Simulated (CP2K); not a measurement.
**CH3AlOS (SMILES [AlH2][O]C=S): a first try and a second**

Wanted: energy and forces of CH3AlOS, PM3.

The calculation is run with CP2K 2026.2.

3 further runs of the same task are left out: 1 that didn't finish, 2 set aside as unsound or not needed.

## Step 1: The structure to begin with

The species is CH3AlOS (7 atoms), meant as a singlet with charge 0. As SMILES, `[AlH2][O]C=S`. Geometry: a GFN2-xTB relaxation, a rough one for these elements and not checked as a minimum. This is one conformer, not always the lowest.

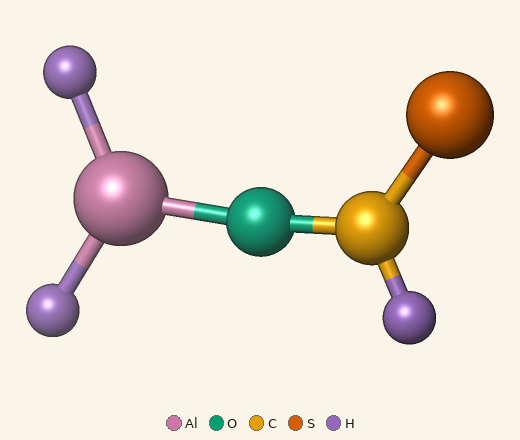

The structure, seen from a chosen angle (aluminium pink, oxygen teal, carbon amber, sulfur orange, hydrogen purple).

## Step 2: The input as first written

File molecule.xyz:

```xyz
7

Al    -0.948240     1.054700     0.515350
O      0.018490    -0.132510    -0.156080
C      0.868610    -1.049030    -0.579680
S      2.247920    -1.427160     0.163770
H     -2.244190     1.337520    -0.239140
H     -0.513670     1.771690     1.794010
H      0.571080    -1.555220    -1.498230
```

File mol.inp:

```
&GLOBAL
  PROJECT_NAME mol
  RUN_TYPE ENERGY_FORCE
  PRINT_LEVEL MEDIUM
&END

&FORCE_EVAL
  METHOD Quickstep
  &DFT
    CHARGE -4
    # Quickstep
    &QS
      METHOD PM3
      EPS_DEFAULT 1.0E-10
      &SE
        &COULOMB
          CUTOFF [angstrom] 50
          RC_RANGE [angstrom] 0
        &END
        &EXCHANGE
          CUTOFF [angstrom] 50
          RC_RANGE [angstrom] 0
        &END
      &END
    &END
    # no periodic images
    &POISSON
      PERIODIC NONE
      POISSON_SOLVER ANALYTIC
    &END
    # self-consistent field
    &SCF
      SCF_GUESS ATOMIC
      EPS_SCF 1.0E-06
      MAX_SCF 57
      ADDED_MOS 4
      &DIAGONALIZATION
        ALGORITHM STANDARD
      &END
      &MIXING
        METHOD DIRECT_P_MIXING
        ALPHA 0.4
      &END
    &END
    # extra output
    &PRINT
      &MOMENTS
        PERIODIC F
        REFERENCE COM
        MAX_MOMENT 1
      &END
      &MO ON
        ENERGIES T
        OCCUPATION_NUMBERS T
        NDIGITS 6
        &EACH
          QS_SCF 0
        &END
        ADD_LAST NUMERIC
      &END
      &HIRSHFELD OFF
      &END
    &END
  &END
  # atoms, cell and kinds
  &SUBSYS
    &CELL
      ABC 20.5 19.3 19.3
      PERIODIC NONE
    &END
    &TOPOLOGY
      COORD_FILE_NAME molecule.xyz
      COORD_FILE_FORMAT XYZ
      &CENTER_COORDINATES
      &END
    &END
  &END
  &PRINT
    &FORCES ON
    &END
  &END
&END
```

Started as:

```sh
$ OMP_NUM_THREADS=1 cp2k.psmp mol.inp > mol.out
```

Log:

```text
CP2K| version string:                                       CP2K version 2026.2
[...]
 GLOBAL| Method name                                                        CP2K
[...]
 GLOBAL| Run type                                                   ENERGY_FORCE
[...]
                             - Atoms:                                          7
[...]
                             - Spherical basis functions:                     19
[...]
 Number of electrons:                                                         26
[...]
     1 P_Mix/Diag. 0.40E+00    0.0     0.77523327       -20.8075970648 -2.08E+01
[...]
    49 DIIS/Diag.  0.82E-07    0.0     0.00000040       -24.6412841958 -1.08E-09
  *** SCF run converged in    49 steps ***
  Core-core repulsion energy [eV]:                           1070.69309819094246
  Core Hamiltonian energy [eV]:                             -1163.93153331703843
  Two-electron integral energy [eV]:                        -1154.57001568824671
  Electronic energy [eV]:                                   -1741.21654116116179
  Total energy [eV]:                                         -670.52344297021955
  Atomic reference energy [eV]:                               693.20826047256764
  Heat of formation [kcal/mol]:                               523.12436051784402
[...]
 SE_DIPOLE| Moment [Debye]        -12.05180598      12.82318243       5.83742112
 SE_DIPOLE| Derivative [a.u.]       0.00000000       0.00000000       0.00000000
 ENERGY| Total FORCE_EVAL ( QS ) energy [hartree]            -24.641284195793265
 FORCES| Atomic forces [hartree/bohr]
 FORCES|   Atom     x               y               z               |f|
 FORCES|      1 -9.70523946E-02  1.05683838E-01  4.90469055E-02   1.51637198E-01
 FORCES|      2  1.59794337E-01 -1.88666246E-01 -9.98918370E-02   2.66660011E-01
 FORCES|      3 -1.55240070E-01  1.30278871E-01  2.99018544E-02   2.04856497E-01
 FORCES|      4  1.06474605E-01 -5.06521720E-02  2.92252442E-02   1.21476743E-01
 FORCES|      5 -3.18785728E-02  2.90880161E-03 -2.37217507E-02   3.98425148E-02
 FORCES|      6  1.73146624E-02  1.36811423E-02  3.23492665E-02   3.91592420E-02
 FORCES|      7  5.87432651E-04 -1.32342347E-02 -1.69096829E-02   2.14808617E-02
 FORCES| Sum     9.15933995E-16 -5.55111512E-17 -2.77555756E-17
 FORCES| Total atomic force                                       9.18034282E-16
[...]
```

Run time: 1.5 s. Hardware: 1 thread of Intel Xeon Platinum 8259CL at 2.50GHz (Skylake/Cascade Lake), shared host; peak memory 0.19 GiB.

## Step 3: What went wrong

The run finished; that doesn't make the result usable.

The fault: the charge typed isn't that of the species meant. To mend it: charge 0 in place of -4.

## Step 4: Try two

molecule.xyz is that of step 2.

File molecule.inp:

```
&GLOBAL
  PROJECT_NAME molecule
  RUN_TYPE ENERGY_FORCE
  PRINT_LEVEL MEDIUM
&END GLOBAL

&FORCE_EVAL
  METHOD QUICKSTEP
  &DFT
    &QS
      METHOD PM3
      EPS_DEFAULT 1.0E-10
      &SE
        &COULOMB
          CUTOFF [angstrom] 50
          RC_RANGE [angstrom] 0
        &END COULOMB
        &EXCHANGE
          CUTOFF [angstrom] 50
          RC_RANGE [angstrom] 0
        &END EXCHANGE
      &END SE
    &END QS
    # no periodic images
    &POISSON
      PERIODIC NONE
      POISSON_SOLVER ANALYTIC
    &END POISSON
    # self-consistent field
    &SCF
      SCF_GUESS ATOMIC
      EPS_SCF 1.0E-06
      MAX_SCF 100
      ADDED_MOS 4
      &DIAGONALIZATION
        ALGORITHM STANDARD
      &END DIAGONALIZATION
      &MIXING
        METHOD DIRECT_P_MIXING
        ALPHA 0.4
      &END MIXING
    &END SCF
    # extra output
    &PRINT
      &MOMENTS
        PERIODIC F
        REFERENCE COM
        MAX_MOMENT 1
      &END MOMENTS
      &MO ON
        ENERGIES T
        OCCUPATION_NUMBERS T
        NDIGITS 6
        &EACH
          QS_SCF 0
        &END EACH
        ADD_LAST NUMERIC
      &END MO
      &HIRSHFELD OFF
      &END HIRSHFELD
    &END PRINT
  &END DFT
  # atoms, cell and kinds
  &SUBSYS
    # vacuum box
    &CELL
      ABC 20.5 19.3 19.3
      PERIODIC NONE
    &END CELL
    &TOPOLOGY
      COORD_FILE_NAME molecule.xyz
      COORD_FILE_FORMAT XYZ
      &CENTER_COORDINATES
      &END CENTER_COORDINATES
    &END TOPOLOGY
  &END SUBSYS
  # extra output
  &PRINT
    &FORCES ON
    &END FORCES
  &END PRINT
&END FORCE_EVAL
```

Started as:

```sh
$ OMP_NUM_THREADS=1 cp2k.psmp molecule.inp > molecule.out
```

Log:

```text
CP2K| version string:                                       CP2K version 2026.2
[...]
 GLOBAL| Method name                                                        CP2K
[...]
 GLOBAL| Run type                                                   ENERGY_FORCE
[...]
                             - Atoms:                                          7
[...]
                             - Spherical basis functions:                     19
[...]
 Number of electrons:                                                         22
[...]
     1 P_Mix/Diag. 0.40E+00    0.0     0.66323666       -21.1190444239 -2.11E+01
[...]
    19 DIIS/Diag.  0.36E-06    0.0     0.00000078       -25.4112769497 -1.02E-11
  *** SCF run converged in    19 steps ***
  Core-core repulsion energy [eV]:                           1070.69309819094246
  Core Hamiltonian energy [eV]:                             -1091.97514839901669
  Two-electron integral energy [eV]:                        -1340.38792230875561
  Electronic energy [eV]:                                   -1762.16910955339449
  Total energy [eV]:                                         -691.47601136245203
  Atomic reference energy [eV]:                               693.20826047256764
  Heat of formation [kcal/mol]:                                39.94661662554738
[...]
 SE_DIPOLE| Moment [Debye]          3.17468578      -1.28958644       1.17168061
 SE_DIPOLE| Derivative [a.u.]       0.00000000       0.00000000       0.00000000
 ENERGY| Total FORCE_EVAL ( QS ) energy [hartree]            -25.411276949660827
 FORCES| Atomic forces [hartree/bohr]
 FORCES|   Atom     x               y               z               |f|
 FORCES|      1 -9.59316985E-03  1.54376930E-02  1.13933168E-02   2.14513156E-02
 FORCES|      2  2.19332827E-02 -4.20832940E-02 -3.46299753E-02   5.87478316E-02
 FORCES|      3  1.95162303E-03  2.24835291E-02  3.06549527E-02   3.80663111E-02
 FORCES|      4  1.26589300E-03 -3.24023464E-03 -2.97903113E-03   4.57998167E-03
 FORCES|      5 -3.19748634E-03  3.19981897E-03  1.32077419E-03   4.71245210E-03
 FORCES|      6 -2.85770813E-03  3.21490710E-03  1.52075035E-03   4.56232453E-03
 FORCES|      7 -9.50243438E-03  9.87580480E-04 -7.28078768E-03   1.20117211E-02
 FORCES| Sum     4.44089210E-16  6.66133815E-16  0.00000000E+00
 FORCES| Total atomic force                                       8.00593208E-16
[...]
```

Run time: 1.3 s. Hardware: 1 thread of Intel Xeon Platinum 8259CL at 2.50GHz (Skylake/Cascade Lake), shared host; peak memory 0.19 GiB.

## Step 5: What came out

Level: PM3.

| quantity | value |
| --- | --- |
| total energy | -25.41128 Eh |
| dipole moment | 3.62 D |
| HOMO energy | -9.01 eV |
| LUMO energy | -2.55 eV |
| HOMO–LUMO gap | 6.46 eV |
| heat of formation at this unrelaxed shape | 39.9 kcal/mol |
| largest force on an atom | 3.021 eV/Å |

The largest force is 3.02 eV/Å: the shape isn't a stationary point for this species at this level.
